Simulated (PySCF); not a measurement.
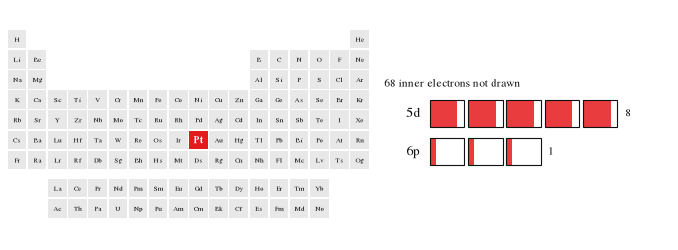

Fig. 1: Left, the place of platinum in the periodic table; right, the outer shells of the nominal configuration: a box for each of the 2l + 1 orbitals, shaded by the share of the shell that is filled, with the electron count at the right.

# Run report: Pt⁺, atomic calculation

- system: Pt⁺, configuration 1s2 2s2 2p6 3s2 3p6 3d10 4s2 4p6 4d10 4f14 5s2 5p6 5d8 6p1, multiplicity 4.
- method: unrestricted r2SCAN0, aug-cc-pwCVDZ-PP with ECP60, scalar-relativistic core potential (PySCF)

### The input
```python
from pyscf import gto, scf, dft, mp, cc
mol = gto.M(atom="Pt 0 0 0", charge=1, spin=3, symmetry="D2h",
            basis="aug-cc-pwCVDZ-PP",
            ecp="aug-cc-pwCVDZ-PP")
mf = dft.UKS(mol, xc="HYB_MGGA_XC_R2SCAN0")
mf.irrep_nelec = {'Ag': (3, 1), 'B1g': (1, 1), 'B2g': (1, 1), 'B3g': (1, 1), 'B1u': (1, 1), 'B2u': (2, 1), 'B3u': (1, 1)}
mf.kernel()
```

The script is an equivalent of what the driver set up; the driver started from orbitals of its own, so the log can be shorter than this script's would be, and it computed the properties (radii, ⟨L²⟩, response) afterwards. It held the occupations shell by shell, which the script's counts by irreducible representation don't always enforce.

### Output (extracts)
```
damping factor = 0
level_shift factor = 0
DIIS = <class 'pyscf.scf.diis.CDIIS'>
diis_start_cycle = 1
diis_space = 10
diis_damp = 0
SCF conv_tol = 1e-09
SCF conv_tol_grad = None
number electrons alpha = 10  beta = 7
XC functionals = HYB_MGGA_XC_R2SCAN0
    M. Bursch, H. Neugebauer, S. Ehlert, and S. Grimme.,  J. Chem. Phys. 156, 134105 (2022)
cycle= 1 E= -118.762231739475  delta_E= -0.00649  |g|= 0.0118  |ddm|= 0.162
cycle= 2 E= -118.762392578032  delta_E= -0.000161  |g|= 0.00259  |ddm|= 0.0358
cycle= 3 E= -118.762406766502  delta_E= -1.42e-05  |g|= 0.000975  |ddm|= 0.0121
cycle= 4 E= -118.762407978858  delta_E= -1.21e-06  |g|= 0.000469  |ddm|= 0.00262
cycle= 5 E= -118.762408308037  delta_E= -3.29e-07  |g|= 0.000103  |ddm|= 0.0014
cycle= 6 E= -118.76240834326  delta_E= -3.52e-08  |g|= 1.07e-05  |ddm|= 0.000623
cycle= 7 E= -118.762408343502  delta_E= -2.42e-10  |g|= 1.41e-06  |ddm|= 6.12e-05
converged SCF energy = -118.762408343502  <S^2> = 3.7513629  2S+1 = 4.0006814
```

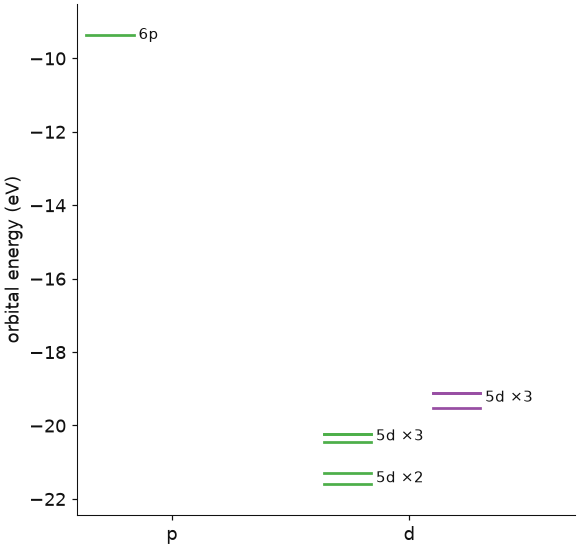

Fig. 2: Orbital energies of the mean field, from the top down to −21.6 eV, by angular momentum, α spin at the left of each column and β at the right; ×n counts the orbitals under one label. Empty levels that the record names by l alone aren't drawn. The highest filled orbital is 6p α at −9.37 eV, the lowest empty one s α at −14.4 eV.

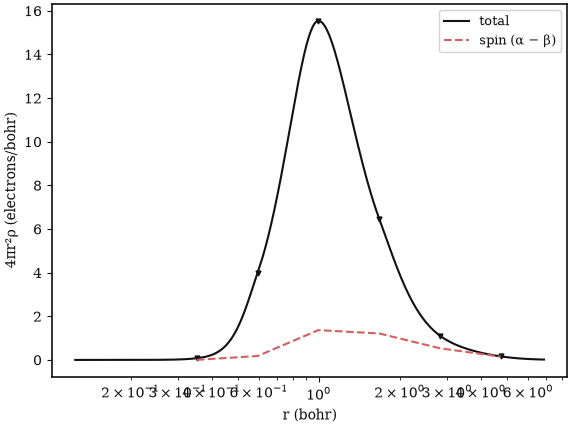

Fig. 3: Spherically averaged radial density 4πr²ρ of the mean field (valence electrons alone, under a core potential) and its spin part; markers are the stored points, which are sparse, and the line is a monotone interpolation between them. The largest stored value is 15.5 electrons/bohr at r = 1.0 bohr. Root-mean-square radii of the shells: 5s 1.03, 5p 1.18, 5d 1.71, 6p 3.71 bohr.

### Results in brief

- outcome: converged
- total energy (valence electrons, under a core potential): −118.762408 hartree
- ⟨S²⟩: 3.751
- ⟨L²⟩: 14.03
- SCF iterations: 7
- hardware: 1 CPU thread, shared host
- CPU time: 39 s (integrals apart)

### Remarks

The driver held the occupations shell by shell, and empty s levels lie below the filled 6p. This is not the ground configuration of the species. ⟨L²⟩ departs from that of the intended term, so the determinant mixes terms. Caveats: unstable response matrix: no polarizability.
